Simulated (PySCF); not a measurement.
# Excited-state calculation, with input and output: C6H9ClSi

- system: C6H9ClSi
- method: TDDFT PBE0/def2-SVPD, vertical, gas phase, core orbitals frozen in the response (PySCF 2.14.0)

The geometry comes from this level: GFN2-xTB.

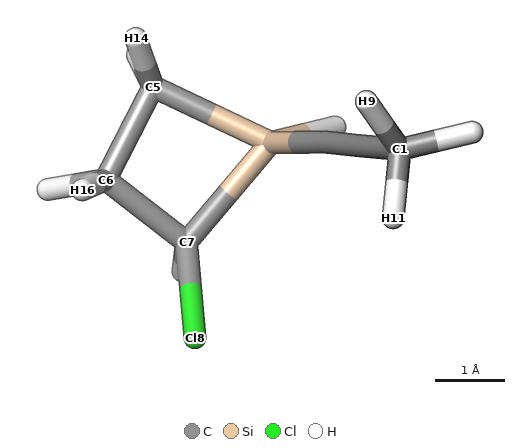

Figure 1. The input geometry (stick view, seen at a tilt; atoms are numbered from 1 in the order of the input). Bond lengths as drawn: C–C 1.21 to 1.54 Å, C–Cl 1.79 Å, C–H 1.09 Å, C–Si 1.84 to 1.93 Å and H–Si 1.46 Å.

**The input**
```
{"job": {"kind": "uv", "xc": "PBE0", "basis": "def2-SVPD", "nstates": 6, "ntriplets": 2}, "charge": 0, "multiplicity": 1}
C      3.559227    -0.909306     0.101195
C      2.245840    -0.391077    -0.193927
C      1.151234     0.049253    -0.445866
Si    -0.555263     0.633538    -0.787977
C     -1.410642     1.532112     0.673135
C     -2.130580     0.237524     1.100462
C     -1.900740    -0.604846    -0.161972
Cl    -1.431359    -2.295091     0.172970
H      3.955787    -0.433298     0.997539
H      4.233150    -0.715311    -0.732803
H      3.500205    -1.984341     0.268317
H     -0.718106     1.150118    -2.146912
H     -2.114647     2.302548     0.363955
H     -0.781114     1.957841     1.450110
H     -3.182558     0.371979     1.351709
H     -1.631938    -0.218760     1.954079
H     -2.795494    -0.670853    -0.780644
```

The first line tells a small driver script what to run in PySCF; the rest is the geometry in Å.

Run on 1 CPU thread, shared host.

Launch command:
```bash
OMP_NUM_THREADS=1 python <driver script> task.json out
```

**Output**
```
coarse grid: 15344 points
cycle   1  E = -982.5631482026  dE =  8.376e-01  |g| = 4.538e-01  |ddm| = 8.253e+00
cycle   2  E = -982.5517080403  dE =  1.144e-02  |g| = 5.011e-01  |ddm| = 2.387e+00
cycle   3  E = -982.6175821398  dE = -6.587e-02  |g| = 1.242e-01  |ddm| = 9.700e-01
cycle   4  E = -982.6208498245  dE = -3.268e-03  |g| = 5.563e-02  |ddm| = 2.538e-01
cycle   5  E = -982.6216290128  dE = -7.792e-04  |g| = 1.244e-02  |ddm| = 9.419e-02
cycle   6  E = -982.6216685684  dE = -3.956e-05  |g| = 2.446e-03  |ddm| = 2.829e-02
cycle   7  E = -982.6216701535  dE = -1.585e-06  |g| = 6.574e-04  |ddm| = 8.420e-03
final grid: 139272 points
cycle   8  E = -982.7403447164  dE = -2.951e-05  |g| = 7.149e-03  |ddm| = 1.115e-01
cycle   9  E = -982.7403378074  dE =  6.909e-06  |g| = 8.799e-03  |ddm| = 2.683e-02
cycle  10  E = -982.7403582215  dE = -2.041e-05  |g| = 1.425e-03  |ddm| = 1.478e-02
cycle  11  E = -982.7403587385  dE = -5.170e-07  |g| = 3.514e-04  |ddm| = 2.833e-03
cycle  12  E = -982.7403587630  dE = -2.442e-08  |g| = 1.667e-04  |ddm| = 7.659e-04
cycle  13  E = -982.7403587701  dE = -7.165e-09  |g| = 3.132e-05  |ddm| = 2.973e-04
cycle  14  E = -982.7403587704  dE = -2.663e-10  |g| = 9.659e-06  |ddm| = 8.498e-05
```

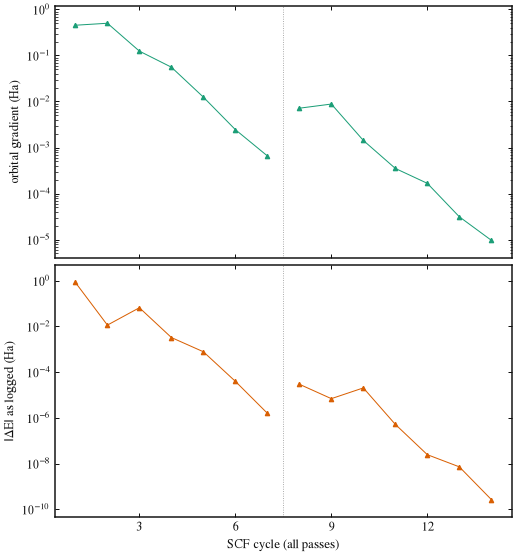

Figure 2. Convergence of the self-consistent field: orbital gradient and size of the energy change against the SCF cycle. The dotted line marks the change from a coarse to the final integration grid. The first 7 cycles use a coarse grid, the final grid takes over at cycle 8, and the field converges after 14 cycles in all.

```
converged SCF energy = -982.7403587704

Static polarisability (au): isotropic 109.673, principal 89.259 103.312 136.448

Singlet excitations
state   eV       nm        f      main configurations
  1   5.6712    218.6   0.00189   H-1->L 0.69, H->L 0.10
  2   5.8383    212.4   0.05881   H->L 0.70, H-1->L+1 0.12, H-1->L 0.09
  3   6.0382    205.3   0.00126   H->L+1 0.60, H-2->L+1 0.22
  4   6.1785    200.7   0.01869   H-2->L 0.54, H-1->L+1 0.16, H->L 0.14
  5   6.2658    197.9   0.01341   H->L+2 0.86
  6   6.5316    189.8   0.01159   H-2->L+1 0.34, H->L+1 0.27, H-3->L 0.19

Triplet excitations (Tamm-Dancoff, eV): 4.7842 5.2031
```

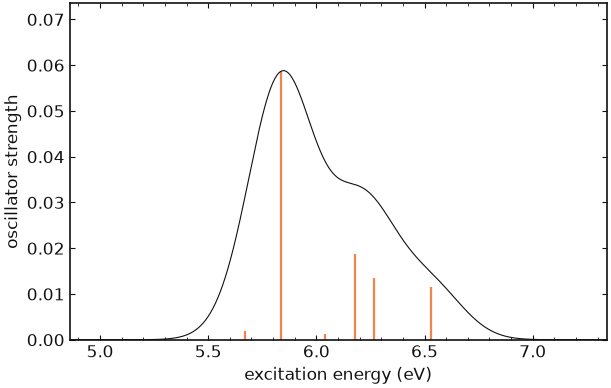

Figure 3. Computed excitations as sticks (degenerate states added up, dark ones marked on the axis), with a Gaussian envelope of 0.35 eV full width at half maximum, scaled to the tallest. Of the 6 states the lowest lies at 5.67 eV (f = 0.002); the strongest line is at 5.84 eV, or 212 nm (f = 0.059).

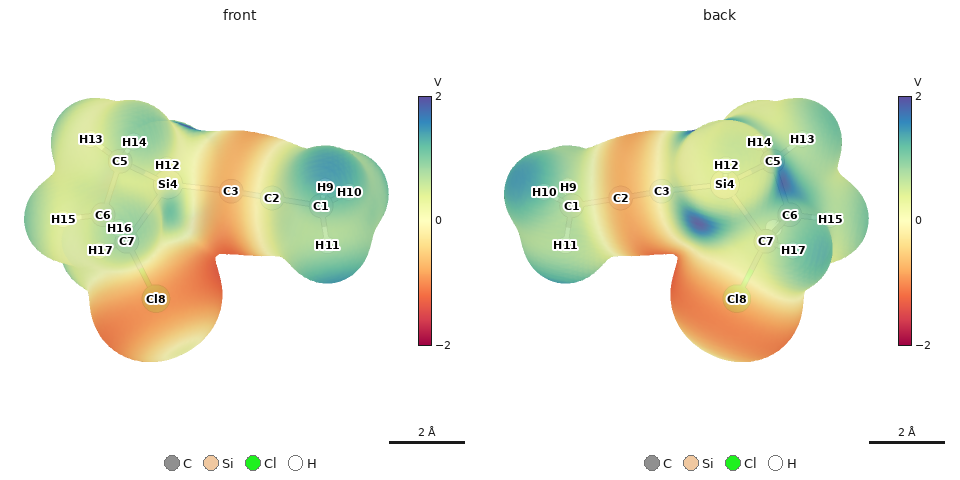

Figure 4. The electrostatic potential painted on the density surface at 0.004 e/bohr³, seen face on and from behind; red is negative and blue positive.

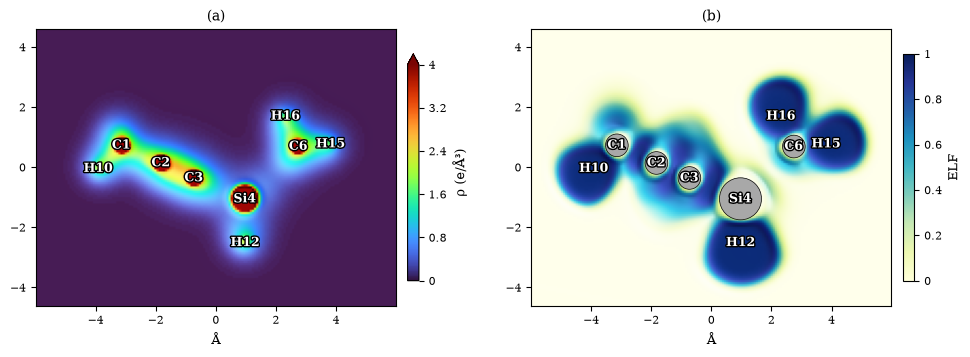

Figure 5. (a) electron density; (b) ELF on the plane of atoms C3, Si4 and H12. Grey discs, where drawn, cover atomic cores. The section cuts through C, Si and H sites. C–C (1.21 Å): ρ is about 2.7 e/Å³ halfway; the ELF peaks at about 0.85 between the atoms (a double or triple bond).

**Summary**

| quantity | value |
| --- | --- |
| outcome | converged |
| total energy | −982.740359 hartree |
| HOMO | −7.29 eV |
| LUMO | −0.38 eV |
| dipole moment | 2.14 D |
| mean polarisability | 109.67 a.u. |
| lowest singlet excitation | 5.67 eV |
| wall time | 55 s |
| peak memory | 0.96 GiB |

Hardware: one thread of Intel Xeon Platinum 8375C. The machine was shared with other jobs.
